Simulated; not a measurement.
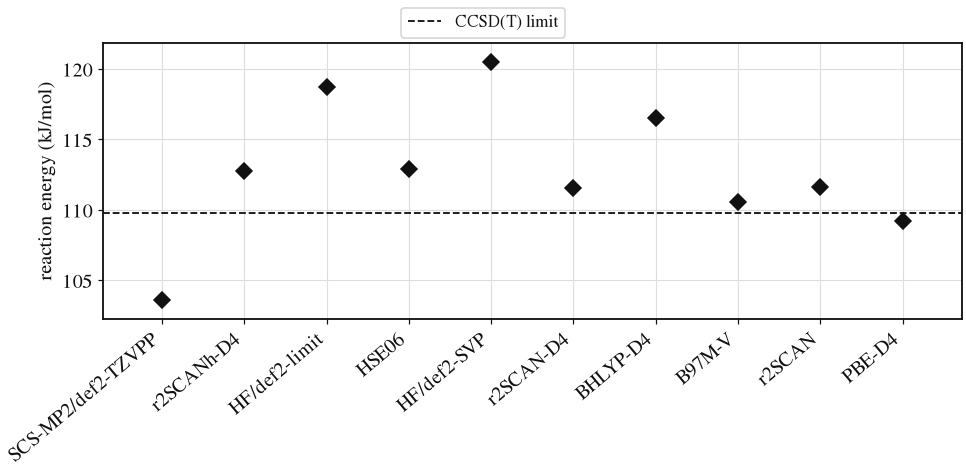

Electronic reaction energy of SnH₂Br₂ ([Br][SnH2][Br]) + NH₃ (N) → SnNH₄Br ([NH2][SnH2][Br]) + HBr (Br) (SMILES in brackets) at several levels (functionals in def2-TZVPP unless a basis is named), isolated molecules at PBE0-D4 triple-zeta geometries, minima by their frequencies, no zero-point or thermal terms. The line is frozen-core CCSD(T) at the basis limit (MP2 extrapolated from triple and quadruple zeta, plus CCSD(T) less MP2 in a smaller set). No dispersion term is added to HSE06 and r2SCAN. The distance of SCS-MP2/def2-TZVPP and HF/def2-SVP to the limit includes basis error. Core potentials past Kr. The limit lies 8.1 kJ/mol from CCSD(T)/def2-TZVPP, so the line itself is uncertain by a part of that.

### What range do the values span, the line included?

From 103.6 kJ/mol (SCS-MP2/def2-TZVPP) to 120.5 kJ/mol (HF/def2-SVP).

### What do zero-point energy and temperature add?

Zero-point change −11.6 kJ/mol; at 298.15 K and 1 bar the CCSD(T) limit plus thermal terms gives an enthalpy of reaction of 98.8 and a free energy of 95.6 kJ/mol (harmonic PBE0-D4 modes, ideal gas).

Known limits of this run: no scalar relativity up to krypton; outer-core shells are correlated without core-valence functions, which makes the correlated values less sure; spin-orbit coupling is left out, and with Sn it can shift these values.
